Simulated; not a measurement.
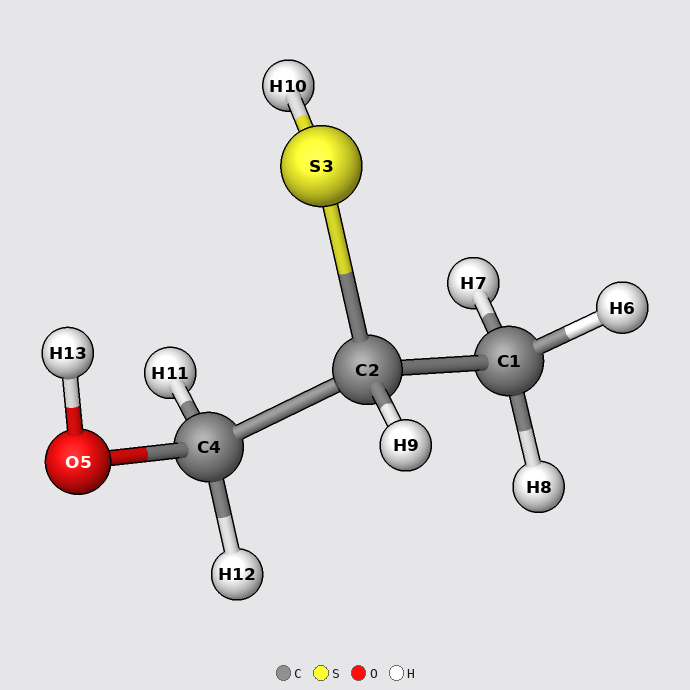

Harmonic vibrations computed with RKS PBE0-D4/def2-TZVP at a stationary point of the same level.

> Minimum or transition state?

A minimum: no imaginary frequency, and the lowest mode lies at 154 cm⁻¹.

> How many vibrational modes are there, and where do they lie?

33 modes: 154, 223, 232, 253, 316, 380, 474, 519, 630, 868, 905, 930, 1060, 1114, 1138, 1159, 1218, 1299, 1309, 1374, 1403, 1429, 1482, 1485, 1498, 2690, 2975, 3045, 3067, 3080, 3114, 3144, 3749 cm⁻¹.

The PBE0-D4/def2-TZVP vibrational analysis behind this (13 atoms in its input) took 3.3 min (wall time) on 4 threads (processor not recorded). The program was a development build.
